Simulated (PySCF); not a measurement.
Input file:

```
{"job": {"kind": "epr", "basis": "pcH-1"}, "charge": 0, "multiplicity": 2}
C      2.422480     0.034397    -0.394288
C      1.209528     0.071034    -0.411719
C     -0.091946     0.007708    -0.015608
C     -1.255034    -0.039936     0.302198
H     -2.276406    -0.070351     0.540567
```

Run with:

```sh
OMP_NUM_THREADS=1 python probes_run.py task.json out
```

Geometry: GFN2-xTB.

Method: UKS B3LYP, pcH-1 on C H, non-relativistic, mean-field spin-orbit, GIAO (PySCF 2.14.0, density-fitted response routines).

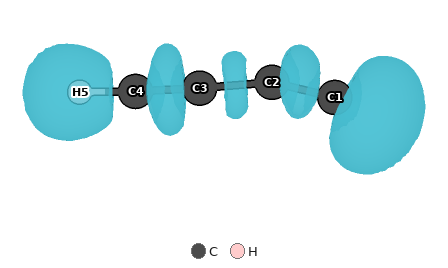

C4H (SMILES [C]#CC#C) (doublet). Isosurface of the ELF at 0.8 (cyan), seen across its widest extent. Only the valence region is drawn (cores and ρ < 0.01 e/Å³ removed).

**Describe the localisation domains.**

The ELF exceeds this value in three regions between bonded C–C atoms (shared pairs), one region around a hydrogen nucleus and one lobe on C, pointing away from the bonds (non-bonding electrons).

Values along the shortest contacts:
C–C (1.21 Å): the ELF peaks at about 0.85 between the atoms (a multiple bond). C–H (1.05 Å): the ELF climbs to about 1 towards the hydrogen, as it does in any bond to H; an ordinary covalent bond to hydrogen.

The PySCF run behind this (5 atoms in its input) took 15 s of wall time on one thread of Arm Neoverse V1, with a peak memory of 0.35 GiB. The host was shared, so the time is rough.
